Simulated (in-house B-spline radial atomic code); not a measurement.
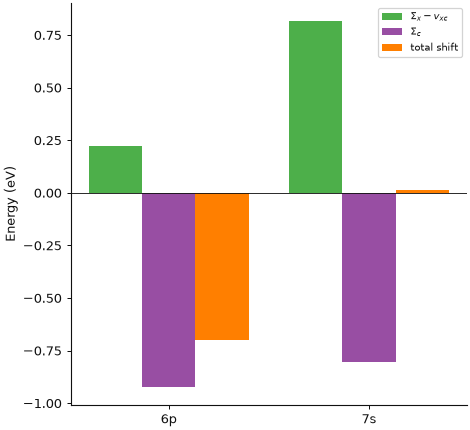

Parts of the G₀W₀ correction to each level for Ra²⁺ ([Xe] 4f¹⁴ 5d¹⁰ 6s² 6p⁶). All-electron spherical atom, scalar X2C, PBE with 80 % exact exchange start, no spin-orbit coupling, Breit or QED terms; computed with a B-spline radial code. The quasi-particle equation is solved at full frequency; levels of low quasi-particle weight Z are left out.

### Give the quasi-particle levels and their parts.

G₀W₀ moves the highest occupied level, 6p, from −33.60 to −34.30 eV (renormalisation factor Z = 0.96). The empty level 7s goes from −10.10 to −10.09 eV.

```
Level  Mean field (eV)  Σx − vxc (eV)  Σc (eV)     Z  G₀W₀ (eV)
   6p           −33.60           0.22    −0.92  0.96     −34.30
   7s           −10.10           0.82    −0.80  0.99     −10.09
```

Note: relativistic terms absent here (spin-orbit coupling, Breit, QED) can be large for so heavy or highly charged an atom or ion.

Time and hardware: the calculation behind this took 6.2 s on one thread (processor not recorded).
